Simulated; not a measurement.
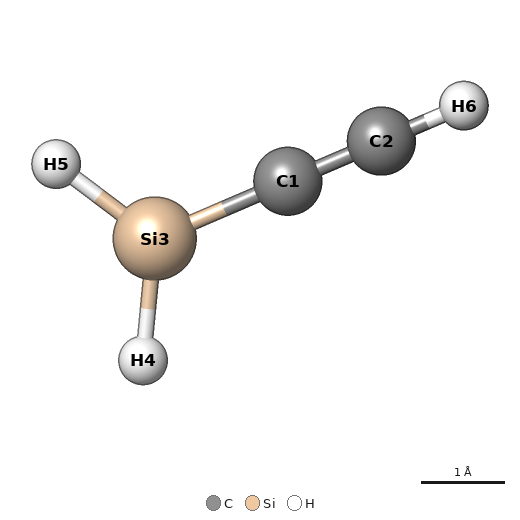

Orthographic view with a scale bar. State: charge +1, singlet. Computed geometry: PBE-D4/def2-SVP optimisation. No frequency run is at hand to confirm it as a minimum.

Give an XYZ file in the frame of the picture: x to the right, y up, z towards the viewer, origin at the mean of the atomic positions.

```xyz
6
C2H3Si
C    0.48   0.21   0.07
C    1.61   0.69   0.22
Si  -1.12  -0.48  -0.15
H   -1.26  -1.95  -0.35
H   -2.31   0.41  -0.14
H    2.60   1.12   0.36
```

Time and hardware: the calculation behind this (6 atoms in its input) needed 16 s (wall time) on 2 threads of Arm Neoverse V1. The host was shared, so the time is rough. The program was a development build.
